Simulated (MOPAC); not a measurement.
# C2H2FI (SMILES F/C=C/I): PM6-ORG

Aim: the vertical ionisation energy of C2H2FI at PM6-ORG, from 2 runs. 

Program for the calculation: MOPAC 23.2.5.

16 further runs of the same task are left out: 16 set aside as unsound or not needed.

**1. The molecule**

C2H2FI has 6 atoms, charge 0, and is taken as a singlet. As SMILES, `F/C=C/I`. Geometry: optimised at PM6-ORG.

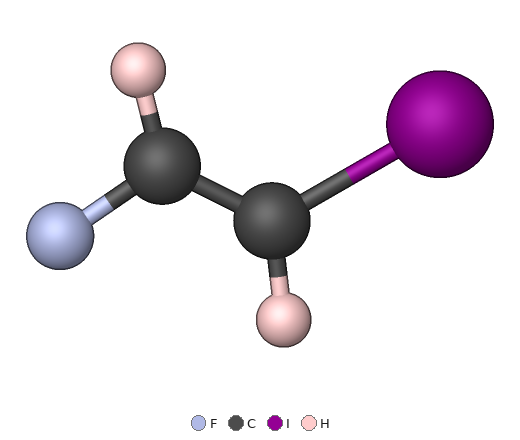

The structure, seen from a chosen angle (fluorine light blue, carbon dark grey, iodine purple, hydrogen pink).

**2. The harmonic vibrations at PM6-ORG**

Input file job.mop:

```
PM6-ORG FORCE THERMO(200,600,200) AUX(PRECISION=6) T=10M THREADS=1
frequencies of C2H2FI

F     -1.162054 1    -0.531760 1    -1.373183 1
C     -0.693280 1    -0.252373 1    -0.155267 1
C      0.568577 1     0.158286 1    -0.039989 1
I      1.448141 1     0.634213 1     1.796014 1
H     -1.457785 1    -0.412901 1     0.591085 1
H      1.244685 1     0.280745 1    -0.882890 1
```

Run with:

```bash
$ mopac job.mop
```

job.out:

```text
MOPAC v23.2.5
PM6-ORG CALCULATION RESULTS
[...]
           Empirical Formula: C2 H2 F I  =     6 atoms
      MOLECULAR POINT GROUP   :   Cs
[...]
 DIPOLE           X         Y         Z       TOTAL
 POINT-CHG.     0.461    -0.480     0.000     0.666
 HYBRID        -0.160     0.094     0.000     0.185
 SUM            0.302    -0.386     0.000     0.490
          GRADIENT NORM =   0.06752
[...]
          ZERO POINT ENERGY      20.824 KCAL/MOL
[...]
 FREQUENCY           211.79         F 1 -- C 2         +29.3% (153.5%)      0.0%
[...]
 FREQUENCY           216.12         C 3 -- I 4         +20.8% (377.7%)      2.6%
[...]
 FREQUENCY          1306.39         F 1 -- C 2         +37.7% ( 94.8%)     96.8%
[...]
 FREQUENCY          1896.75         C 2 -- C 3         +40.4% ( 99.8%)     99.2%
[...]
 FREQUENCY          2929.71         C 2 -- H 5         +93.4% ( 99.2%)     99.9%
[...]
 FREQUENCY          2946.82         C 3 -- H 6         +95.3% ( 99.2%)     99.9%
[...]
   TEMP. (K)   PARTITION FUNCTION   H.O.F.    ENTHALPY  HEAT CAPACITY ENTROPY
                                   KCAL/MOL   CAL/MOLE    CAL/K/MOL  CAL/K/MOL
 298.00  VIB.     0.3451D+01                  1132.3114     7.9099     6.2613
         ROT.     0.9452D+05                   888.2803     2.9808    25.7473
         INT.     0.3262D+06                  2020.5917    10.8907    32.0086
         TRA.     0.2180D+28                  1480.4672     4.9680    41.3313
         TOT.                      -16.134    3501.0589    15.8587    73.3399
 200.00  VIB.     0.1868D+01                   477.8592     5.4383     3.6310
         ROT.     0.5197D+05                   596.1613     2.9808    24.5586
[...]
           FORCE CONSTANT IN CARTESIAN COORDINATES (Millidynes/A)
    ATOM   CHEMICAL       X               Y               Z
   NUMBER   SYMBOL  FORCE CONSTANT  FORCE CONSTANT  FORCE CONSTANT
      1       F        8.285886        0.691216        0.248235
      2       C       10.929131       14.699115        1.770136
      3       C        6.029690       13.890122        1.376924
      4       I        2.124038        0.262298        0.091998
      5       H        1.278155        4.243540        0.345094
      6       H        1.612999        3.906244        0.346642
[...]
 * JOB ENDED NORMALLY *
[...]
```

It took 0.12 s on 1 thread of Arm Neoverse V1, shared host.

**3. The doublet cation: the energy at PM6-ORG**

Input file run.mop:

```
pm6-org 1scf disp doublet uhf charge=1 threads=1 aux(precision=6)
C2H2FI

F     -1.162054 1    -0.531760 1    -1.373183 1
C     -0.693280 1    -0.252373 1    -0.155267 1
C      0.568577 1     0.158286 1    -0.039989 1
I      1.448141 1     0.634213 1     1.796014 1
H     -1.457785 1    -0.412901 1     0.591085 1
H      1.244685 1     0.280745 1    -0.882890 1
```

Run with:

```bash
$ mopac run.mop
```

run.out, cut to the lines that bear on the results:

```text
MOPAC v23.2.5
PM6-ORG CALCULATION RESULTS
[...]
           Empirical Formula: C2 H2 F I  =     6 atoms
      MOLECULAR POINT GROUP   :   Cs
[...]
     SCF FIELD WAS ACHIEVED
[...]
                              SUM =        194.77759 KCAL/MOL = FINAL HEAT OF FORMATION
          TOTAL ENERGY            =       -971.21627 EV
          ELECTRONIC ENERGY       =      -2200.49513 EV
          CORE-CORE REPULSION     =       1229.27886 EV
          COSMO AREA              =        113.69 SQUARE ANGSTROMS
          COSMO VOLUME            =         99.93 CUBIC ANGSTROMS
          IONIZATION POTENTIAL    =         15.500510 EV
          ALPHA SOMO LUMO (EV)    =        -16.280 -6.348
          BETA  SOMO LUMO (EV)    =        -15.501 -8.863
          NO. OF ALPHA ELECTRONS  =         12
          NO. OF BETA  ELECTRONS  =         11
          MOLECULAR WEIGHT        =        171.9407         POINT GROUP:  Cs
[...]
                             CARTESIAN COORDINATES
   1    F       -1.162054000    -0.531760000    -1.373183000
   2    C       -0.693280000    -0.252373000    -0.155267000
   3    C        0.568577000     0.158286000    -0.039989000
   4    I        1.448141000     0.634213000     1.796014000
   5    H       -1.457785000    -0.412901000     0.591085000
   6    H        1.244685000     0.280745000    -0.882890000
           Empirical Formula: C2 H2 F I  =     6 atoms
      MOLECULAR POINT GROUP   :   Cs
[...]
              NET ATOMIC CHARGES AND DIPOLE CONTRIBUTIONS
  ATOM NO.   TYPE          CHARGE      No. of ELECS.   s-Pop       p-Pop       d-Pop
    1          F          -0.119472        7.1195     1.97912     5.14035
    2          C           0.374869        3.6251     1.06760     2.55753
    3          C          -0.212631        4.2126     1.03558     3.17705
    4          I           0.684589        6.3154     1.88717     4.37066     0.05758
    5          H           0.105088        0.8949     0.89491
    6          H           0.167557        0.8324     0.83244
 DIPOLE           X         Y         Z       TOTAL
 POINT-CHG.    -0.604    -0.139     0.478     0.783
 HYBRID         0.316     0.129     0.269     0.434
 SUM           -0.288    -0.010     0.747     0.801
[...]
                    (S**2)  =    0.798263
[...]
 * JOB ENDED NORMALLY *
[...]
```

Wall time 0.04 s (1 thread of Arm Neoverse V1, shared host).

**4. Summary of results**

Level: PM6-ORG.

| quantity | value |
| --- | --- |
| run 2, PM6-ORG: heat of formation | -16.1 kcal/mol |
| run 2, PM6-ORG: lowest harmonic wavenumber | 212 cm⁻¹ |
| run 2, PM6-ORG: highest harmonic wavenumber | 2947 cm⁻¹ |
| run 2, PM6-ORG: zero-point energy | 87.1 kJ/mol |
| doublet cation: total energy | -35.69154 Eh |
| doublet cation: HOMO energy (over α and β) | -15.50 eV |
| doublet cation: LUMO energy (over α and β) | -8.86 eV |
| doublet cation: dispersion energy | -36.36 kJ/mol |
| doublet cation: heat of formation | 194.8 kcal/mol |
| doublet cation: ⟨S²⟩ | 0.798 |
| vertical ionisation energy (to the doublet cation) | 9.146 eV |

Removing an electron at fixed nuclei costs 9.15 eV (211 kcal/mol). All 12 modes (run 2, PM6-ORG) are real, so the shape is a minimum at this level.
